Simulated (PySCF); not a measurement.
**Excited-state calculation of C4H9ClSi**

C4H9ClSi, computed with TDA CAM-B3LYP/def2-SVPD, vertical, gas phase, core orbitals frozen in the response (PySCF 2.14.0).

The geometry comes from this level: GFN2-xTB. It belongs to a series of runs on one base structure; here: CAM-B3LYP/def2-SVPD; 3 states, TDA.

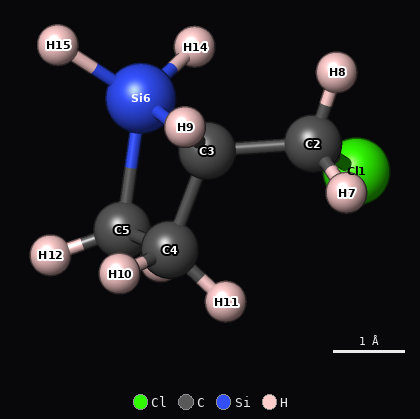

The input geometry (ball-and-stick view, seen at a tilt; atoms are numbered from 1 in the order of the input). Bond lengths as drawn: C–C 1.51 to 1.55 Å, C–Cl 1.78 Å, C–H 1.09 Å, C–Si 1.91 to 1.93 Å and H–Si 1.46 to 1.47 Å.

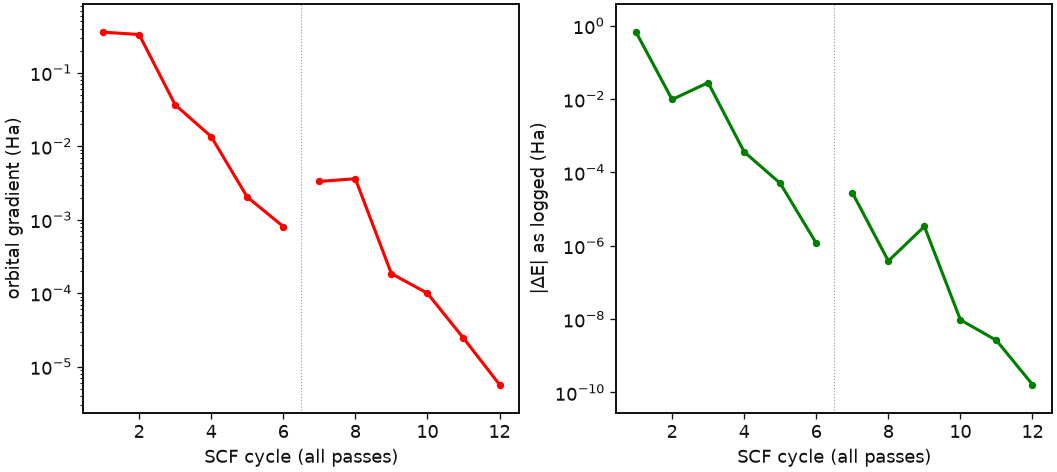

Convergence of the self-consistent field: orbital gradient and size of the energy change against the SCF cycle. The dotted line marks the change from a coarse to the final integration grid. The first 6 cycles use a coarse grid, the final grid takes over at cycle 7, and the field converges after 12 cycles in all.

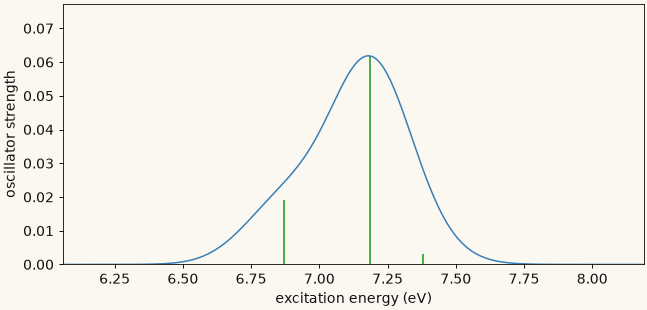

Computed excitations as sticks (degenerate states added up, dark ones marked on the axis), with a Gaussian envelope of 0.35 eV full width at half maximum, scaled to the tallest. Of the 3 states the lowest lies at 6.87 eV (f = 0.019); the strongest line is at 7.19 eV, or 173 nm (f = 0.062).

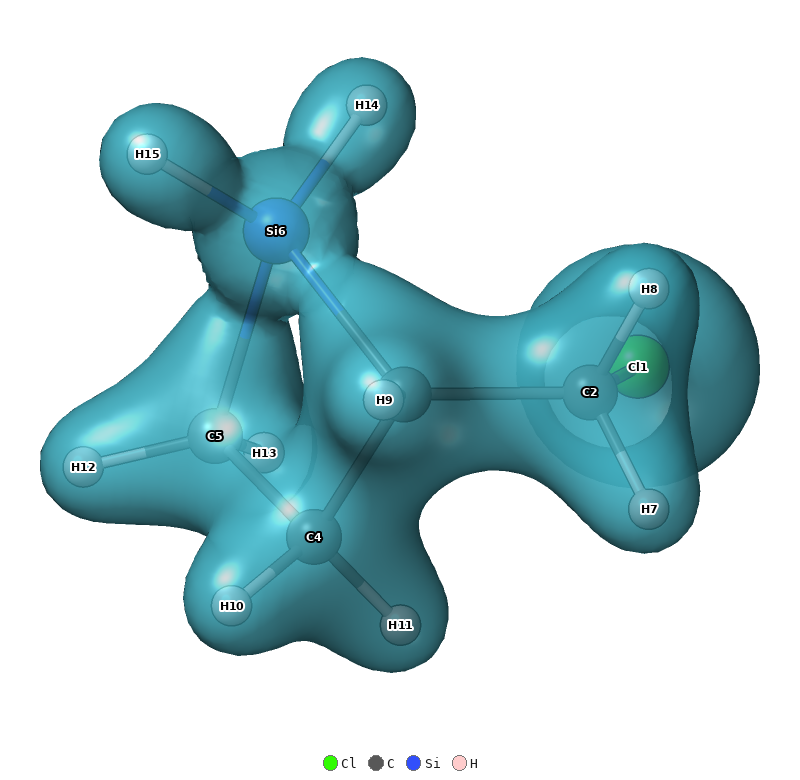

Isosurface of the electron density at 0.6 e/Å³ (cyan), seen at a tilt. At this value the surface is in one piece. On the grid the lowest density along these lines, outside the cores, is 1.7 e/Å³ (C–C, 1.51 Å), 1.2 e/Å³ (C–Cl, 1.78 Å), 0.74 e/Å³ (C–Si, 1.91 Å) and 1.8 e/Å³ (C–H, 1.09 Å).

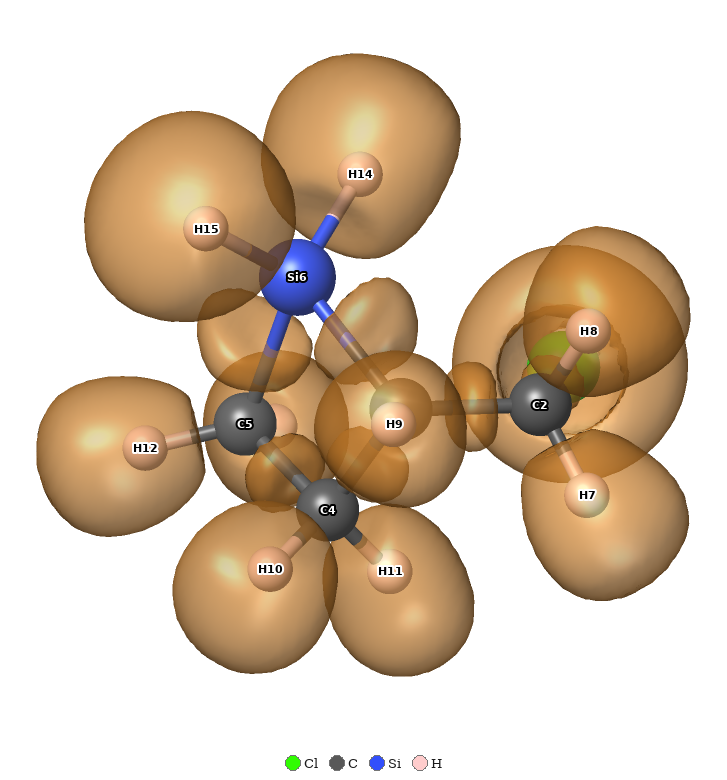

Isosurface of the ELF at 0.8 (orange), seen at a tilt. Only the valence region is drawn (cores and ρ < 0.01 e/Å³ removed). Values along the shortest contacts: C–C (1.51 Å): the ELF peaks at about 0.95 between the atoms (a covalent bond). C–Cl (1.78 Å): the ELF peaks at about 0.90 between the atoms, as expected for localised, shared-pair bonding.

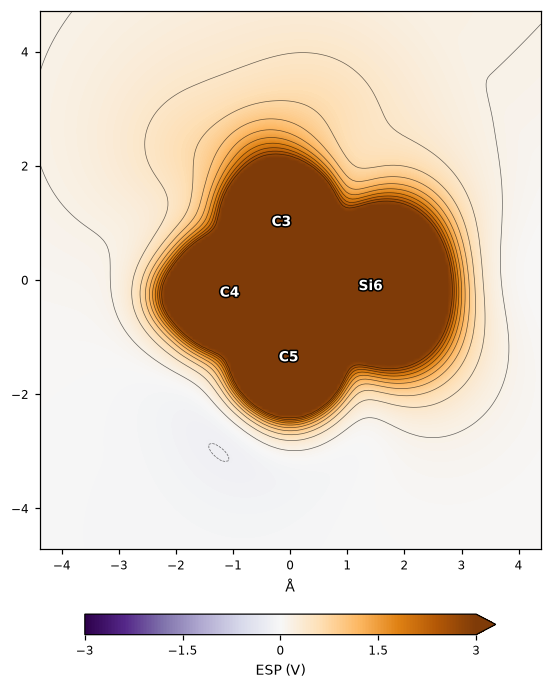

Electrostatic potential on the plane of atoms C3, Si6 and C5. The section cuts through C and Si sites. The potential has no marked negative region in this plane.

The input and output of the run follow.

**Input**
```
{"job": {"kind": "uv", "xc": "CAM-B3LYP", "basis": "def2-SVPD", "nstates": 3, "ntriplets": 5, "tda": true}, "charge": 0, "multiplicity": 1}
Cl     1.528007    -0.306491    -1.854125
C      1.774538     0.380526    -0.226428
C      0.469968     0.433945     0.533683
C     -0.184301    -0.951071     0.736609
C     -1.428329    -0.807177    -0.164913
Si    -1.071090     1.045866    -0.445476
H      2.512187    -0.257316     0.266327
H      2.193491     1.376931    -0.373129
H      0.675252     0.939083     1.480154
H     -0.460092    -1.109557     1.778235
H      0.466463    -1.769975     0.431660
H     -2.359230    -1.066480     0.333747
H     -1.359180    -1.420245    -1.060647
H     -0.867444     1.550960    -1.796904
H     -1.894653     1.968990     0.339295
```

The first line tells a small driver script what to run in PySCF; the rest is the geometry in Å.

Run as:
```bash
OMP_NUM_THREADS=1 python <driver script> task.json out
```

**The program's output**
```
coarse grid: 13176 points
cycle   1  E = -906.9390193223  dE =  6.698e-01  |g| = 3.575e-01  |ddm| = 5.866e+00
cycle   2  E = -906.9488013370  dE = -9.782e-03  |g| = 3.322e-01  |ddm| = 1.188e+00
cycle   3  E = -906.9769533215  dE = -2.815e-02  |g| = 3.675e-02  |ddm| = 5.813e-01
cycle   4  E = -906.9773184360  dE = -3.651e-04  |g| = 1.354e-02  |ddm| = 1.065e-01
cycle   5  E = -906.9773689697  dE = -5.053e-05  |g| = 2.038e-03  |ddm| = 3.294e-02
cycle   6  E = -906.9773701462  dE = -1.176e-06  |g| = 8.089e-04  |ddm| = 6.546e-03
final grid: 116856 points
cycle   7  E = -907.0946991322  dE = -2.823e-05  |g| = 3.324e-03  |ddm| = 7.679e-02
cycle   8  E = -907.0946987467  dE =  3.855e-07  |g| = 3.614e-03  |ddm| = 1.239e-02
cycle   9  E = -907.0947021236  dE = -3.377e-06  |g| = 1.848e-04  |ddm| = 5.592e-03
cycle  10  E = -907.0947021332  dE = -9.571e-09  |g| = 9.980e-05  |ddm| = 7.401e-04
cycle  11  E = -907.0947021358  dE = -2.628e-09  |g| = 2.446e-05  |ddm| = 2.214e-04
cycle  12  E = -907.0947021360  dE = -1.646e-10  |g| = 5.710e-06  |ddm| = 5.291e-05
converged SCF energy = -907.0947021360

Static polarisability (au): isotropic 83.996, principal 79.494 83.687 88.808

Singlet excitations
state   eV       nm        f      main configurations
  1   6.8720    180.4   0.01925   H->L 0.67, H-1->L 0.21
  2   7.1869    172.5   0.06186   H-1->L 0.65, H->L 0.24
  3   7.3785    168.0   0.00306   H-3->L 0.27, H->L+2 0.25, H-3->L+2 0.14

Triplet excitations (Tamm-Dancoff, eV): 6.2846 6.5415 6.7709 6.8325 7.3569
```

**Key numbers**

| quantity | value |
| --- | --- |
| outcome | converged |
| total energy | −907.094702 hartree |
| HOMO | −9.20 eV |
| LUMO | 0.87 eV |
| dipole moment | 1.76 D |
| mean polarisability | 84.00 a.u. |
| lowest singlet excitation | 6.87 eV |
| hardware | 1 CPU thread, shared host |
| wall time | 33 s |
| peak memory | 0.95 GiB |

**Remarks**

Settings chosen away from the usual ones: CAM-B3LYP/def2-SVPD; 3 states, TDA.

Hardware used: one thread of Arm Neoverse V2. The machine was shared with other jobs.
